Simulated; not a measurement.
# VFeC4N4: the cost of one run

Program: an electronic-structure code. Level of theory: DFT PBE, scalar-relativistic, plane waves, PAW. These are calculated values, not measurements.

**1. Starting point**

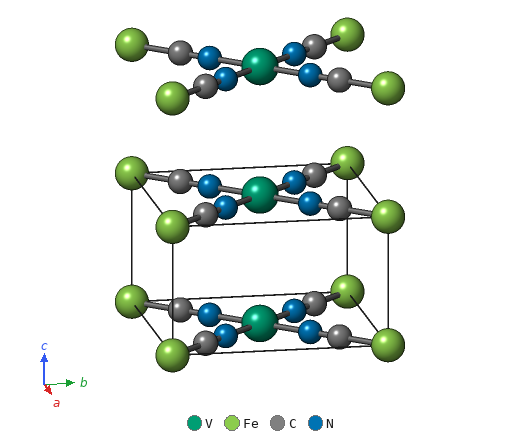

The starting structure, seen slightly off an axis (vanadium teal, iron green, carbon grey, nitrogen blue). 1×1×2 cells are drawn. Atoms on the faces are drawn again on the opposite ones.

As a file:

```cif
data_structure
_symmetry_space_group_name_H-M 'P4/mmm'
_symmetry_Int_Tables_number 123
_cell_length_a 7.2344
_cell_length_b 7.2344
_cell_length_c 4.3733
_cell_angle_alpha 90.000
_cell_angle_beta 90.000
_cell_angle_gamma 90.000
_cell_volume 228.89
loop_
_atom_site_label
_atom_site_type_symbol
_atom_site_symmetry_multiplicity
_atom_site_Wyckoff_symbol
_atom_site_fract_x
_atom_site_fract_y
_atom_site_fract_z
_atom_site_occupancy
V1 V 1 c 0.50000 0.50000 0.00000 1
Fe1 Fe 1 a 0.00000 0.00000 0.00000 1
C1 C 4 j 0.18942 0.81058 0.00000 1
N1 N 4 j 0.30378 0.69622 0.00000 1
```

The cell is invented: stacked square cyanide-bridged sheets (P4/mmm, No. 123). The dimensions are guesses.

**2. Probe: one point on a coarse mesh**

input.yaml reads:

```yaml
crystal:
  lattice:
    - [7.23440948, 0.0, 0.0]
    - [0.0, 7.23440948, 0.0]
    - [0.0, 0.0, 4.37334416]
  atoms:
    - { symbol: V, position: [0.5, 0.5, 0.0], spin: -2.0 }
    - { symbol: Fe, position: [0.0, 0.0, 0.0], spin: 4.0 }
    - { symbol: C, position: [0.1894243, 0.8105757, 0.0] }
    - { symbol: C, position: [0.8105757, 0.1894243, 0.0] }
    - { symbol: C, position: [0.1894243, 0.1894243, 0.0] }
    - { symbol: C, position: [0.8105757, 0.8105757, 0.0] }
    - { symbol: "N", position: [0.30378262, 0.69621738, 0.0] }
    - { symbol: "N", position: [0.69621738, 0.30378262, 0.0] }
    - { symbol: "N", position: [0.30378262, 0.30378262, 0.0] }
    - { symbol: "N", position: [0.69621738, 0.69621738, 0.0] }
basis:
  ecutwfc: 420
kpoints:
  mp_grid: { grid: [4, 4, 4] }
hamiltonian:
  xc: pbe
scf:
  occupations: { method: gaussian, width: 0.1 }
  lower_state_search: "off"
output:
  forces: true
  stress: true
  eigenvalues: true
  populations: true
magnetization:
  spin_polarized: true
```

On the command line:

```bash
$ dft run input.yaml --threads 1 --pin off --max-ram 2560MiB --backend cpu --events-out ev --progress --plain --runs-dir out
```

Q: Estimate wall time and peak memory on 1 thread of AMD EPYC 9R14 (Zen 4), shared host.

About 25 s, with a peak of 0.72 GiB.
